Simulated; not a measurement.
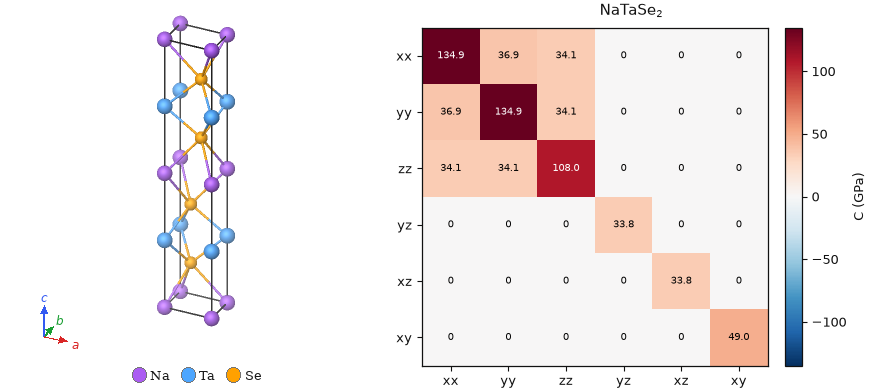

Figure. Stiffness matrix in Voigt order for NaTaSe₂, space group P6_3/mmc (No. 194) (cell built by us, not taken from a database). The cell is drawn beside the plot.

All six eigenvalues of the matrix are positive (the least is 33.8 GPa), so the crystal is mechanically stable. Over all directions E runs from 89 to 119 GPa, a ratio of 1.34. E is 119 GPa along x, 119 GPa along y and 94 GPa along z, and 95 GPa along the body diagonal x + y + z. The Hill averages are K = 65 GPa and G = 41 GPa, Poisson's ratio 0.24; K/G = 1.59.

Computed with an electronic-structure code: elastic stress-strain coefficients at zero temperature from small strains of the given cell, Voigt order xx yy zz yz xz xy, Cartesian axes of the cell vectors; plane waves with PAW datasets, Γ-centred k mesh. Level: PBE, no spin polarisation.

wave cutoff 420 eV; k mesh 12×12×4; occupations fixed; ions relaxed; strain amplitude 0.002.

Structure:
```yaml
crystal:
  lattice:
    - [3.55134, 0.00000, 0.00000]
    - [-1.77567, 3.07555, 0.00000]
    - [0.00000, 0.00000, 15.07222]
  atoms:
    - { symbol: Na, position: [0.00000, 0.00000, 0.00000] }
    - { symbol: Na, position: [0.00000, 0.00000, 0.50000] }
    - { symbol: Ta, position: [0.00000, 0.00000, 0.25000] }
    - { symbol: Ta, position: [0.00000, 0.00000, 0.75000] }
    - { symbol: Se, position: [0.33333, 0.66667, 0.14061] }
    - { symbol: Se, position: [0.66667, 0.33333, 0.64061] }
    - { symbol: Se, position: [0.33333, 0.66667, 0.35939] }
    - { symbol: Se, position: [0.66667, 0.33333, 0.85939] }
```

Note: a crossing between the sampled k points may be missed.

Timing: the PBE elastic-constant run behind this (8 atoms in its input) took 7.5 min of wall time on 4 threads of Intel Xeon Platinum 8259CL (Skylake/Cascade Lake), with a peak memory of 1.6 GiB. Command: `dft run input.yaml --threads 4 --pin off --max-ram 8192MiB --backend cpu --events-out ev --progress --plain --runs-dir out`. The host was shared, so the time is rough. The program was a development build.
